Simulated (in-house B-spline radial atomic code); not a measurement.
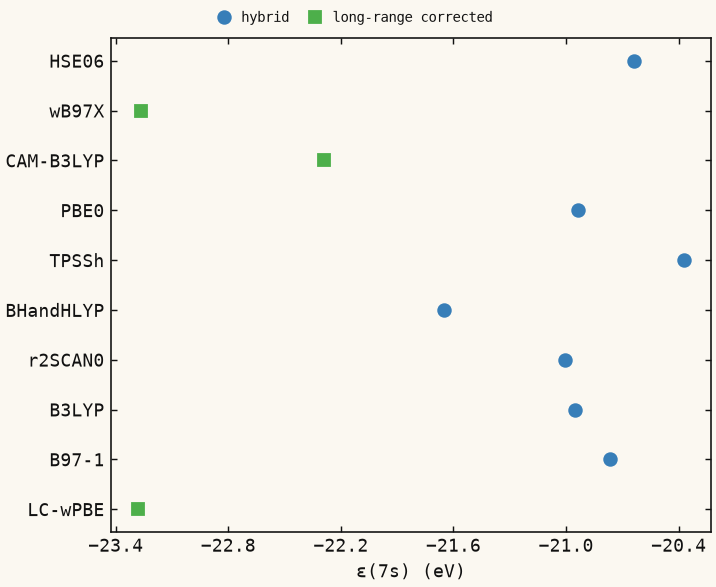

The rutherfordium ion Rf²⁺ in the configuration [Rn] 5f14 7s2. All runs are scalar-relativistic, spin-polarised and spherical, computed with an in-house B-spline radial code (spin-free X2C). The plot shows the eigenvalue (eV) of the 7s orbital by 10 methods.

> How much do the methods differ, and in which order?

The deepest is LC-wPBE (−23.3) and the shallowest TPSSh (−20.4), a spread of 2.91 eV. In order (eV): LC-wPBE (−23.3), wB97X (−23.3), CAM-B3LYP (−22.3), BHandHLYP (−21.6), r2SCAN0 (−21.0), B3LYP (−21.0), PBE0 (−20.9), B97-1 (−20.8), HSE06 (−20.6), TPSSh (−20.4).

Timing: 10 timed runs behind this needed 1.4 to 12 s of wall time each (median 2 s), on one thread (processor not recorded).
